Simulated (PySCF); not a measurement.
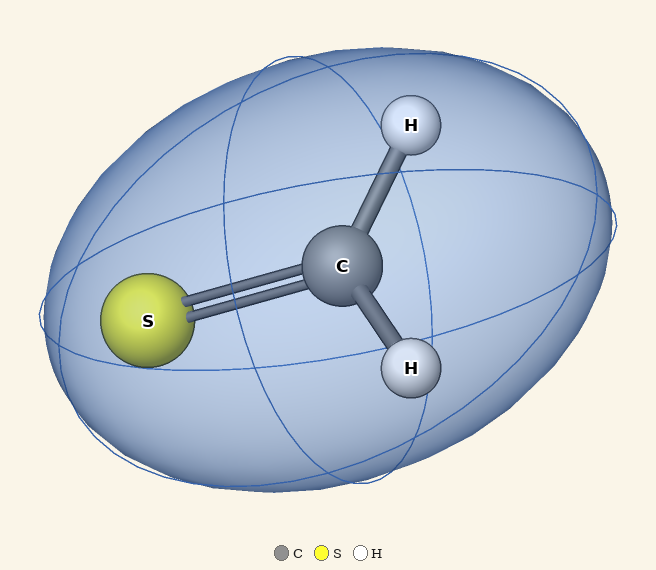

The ellipsoid shows the static dipole polarisability: its half-axes are proportional to the principal values. The computed structure is the end point of a GFN2-xTB optimisation. No frequency run is at hand to confirm it as a minimum. Computed with PBE0/def2-SVPD (PySCF 2.14.0).

### Give the principal values, the mean and the anisotropy.

Principal values 25.8, 30.6, 44.1 bohr³; mean 33.5 bohr³ (4.96 Å³); anisotropy 16.4 bohr³, so the longest axis is 1.71 times the shortest.

Run time: the TDDFT PBE0/def2-SVPD run behind this (4 atoms in its input) needed 0.99 s of wall time on one thread of Arm Neoverse V2, with a peak memory of 0.29 GiB. The host was shared, so the time is rough.
